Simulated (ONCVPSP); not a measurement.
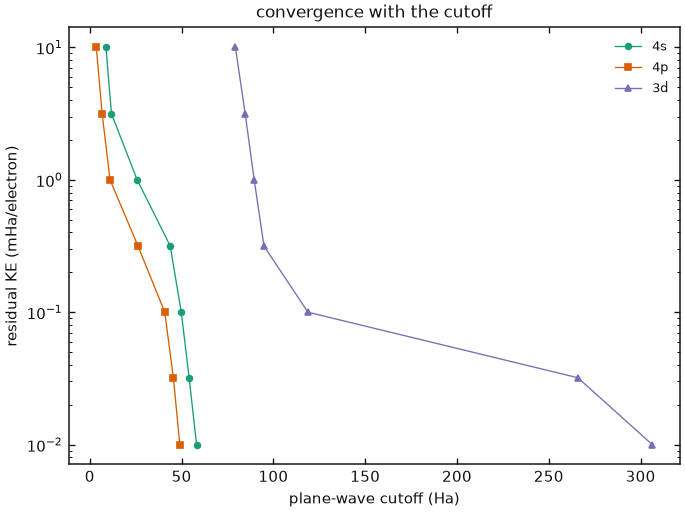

Residual kinetic energy of the pseudo-waves (the first of each channel, and further valence shells) beyond the plane-wave cutoff, as the generator prints it.

| Property | Result |
| --- | --- |
| Element | Br (Z = 35) |
| Generator | ONCVPSP 4.0.1 |
| Type | optimised norm-conserving Vanderbilt (ONCV) |
| Functional | PBE |
| Relativity | scalar-relativistic |
| Frozen core | [Ar] |
| Valence charge | 17 |
| Reference configuration | 3d10 4s2 4p5 |
| Partial waves | 4s: rc 1.50 bohr, ncon 4, nbas 7, qcut 4.4 1/bohr, 2 projectors, debl 1.9 Ha; 4p: rc 1.75 bohr, ncon 4, nbas 7, qcut 4.4 1/bohr, 2 projectors, debl 1.7 Ha; 3d: rc 1.10 bohr, ncon 5, nbas 10, qcut 14 1/bohr, 2 projectors, debl 2 Ha |
| Local potential | polynomial inside 1.05 bohr (lpopt 5, dvloc0 5.5 Ha) |
| Core correction | polynomial model core, fcfact 0.5 |

In the d channel the program set the typed energies aside and used -2.452, 0.250 Ha.

Read the cutoffs for an error of 1 mHa per electron.

Answer. 3d: 90 Ha; 4s: 26 Ha; 4p: 11 Ha.

Which wave is the hardest at 1 mHa per electron, and which settings govern it?

Answer. 3d, with rc = 1.10 bohr and qcut = 14 1/bohr. The optimisation minimises, but can't always remove, the kinetic energy above qcut²/2 = 98.0 Ha, and a larger rc would as a rule soften the wave at some cost in transferability.

Which cutoffs does the potential need for its occupied states?

Answer. 90 Ha for 1 mHa and 119 Ha for 0.1 mHa per electron. The first is set by 3d.

Cost: the ONCVPSP run behind this took 4.1 s (wall time) on one thread (processor not recorded).
